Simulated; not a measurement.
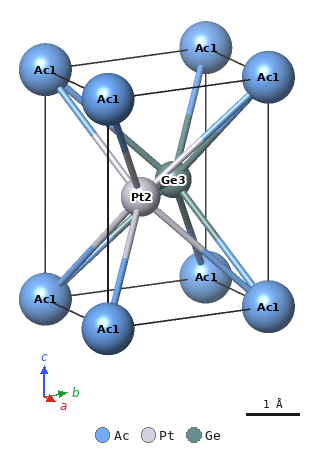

Starting structure of a crystal of AcGePt (built on the BaPtSb type) (coarse preliminary run). The picture is a ball-and-stick view of the cell of the calculation, seen slightly off an axis.

Case: volume 24.411 Å^3/atom.

Method: DFT PBEsol, scalar-relativistic, plane waves, PAW.

Input file:
```yaml
crystal:
  lattice:
    - [4.3799053963, 0.0, 0.0]
    - [-2.1899526982, 3.7931093393, 0.0]
    - [0.0, 0.0, 4.4080197454]
  atoms:
    - { symbol: Ac, position: [0.0, 0.0, 0.0] }
    - { symbol: Pt, position: [0.6666666667, 0.3333333333, 0.5] }
    - { symbol: Ge, position: [0.3333333333, 0.6666666667, 0.5] }
basis:
  ecutwfc: 600
  ecutrho_ratio: 5
kpoints:
  mp_grid: { grid: [6, 6, 4] }
hamiltonian:
  xc: pbesol
scf:
  occupations: { method: gaussian, width: 0.05 }
output:
  forces: true
  stress: true
  eigenvalues: true
relax:
  f_tol: 0.04
  max_steps: 40
  cell: { stress_tol: 0.4, fix: [volume] }
```

Where does the relaxation end?

Answer. No atom moves by more than 0.005 Å relative to the cell. The drawn cell changes at constant volume: a = b 4.380 → 4.404 Å (+0.5 %), c 4.408 → 4.361 Å (−1.1 %). Near-neighbour distances that change, for instance: Pt2–Ge3 2.529 → 2.542 Å, Ac1–Ge3 3.354 → 3.349 Å, Ac1–Pt2 3.354 → 3.349 Å. The space group stays P-6m2 (No. 187). After 1 accepted move (2 points after the start) the energy has fallen by 0.8 meV per atom. All forces vanish by symmetry, so only the cell relaxes. Pressure: −1.64 GPa at the start and −1.95 GPa at the end. The SCF was repeated once at an unchanged geometry on a basis and grid sized afresh for the cell, which shifted the energy by less than 0.05 meV per atom at most.

The structure at the end:

```
CELL_PARAMETERS angstrom
4.40355 0.00000 0.00000
-2.20178 3.81359 0.00000
0.00000 0.00000 4.36080
ATOMIC_POSITIONS crystal
Ac 0.00000 0.00000 0.00000
Pt 0.66667 0.33333 0.50000
Ge 0.33333 0.66667 0.50000
```

After the run, drawn alike:

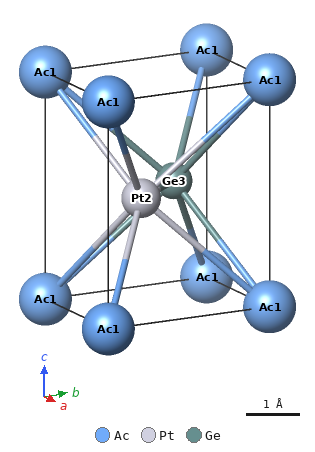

The PBEsol fixed-volume relaxation behind this (3 atoms in its input) took 28 s of wall time on 4 threads (processor not recorded). The program was a development build.
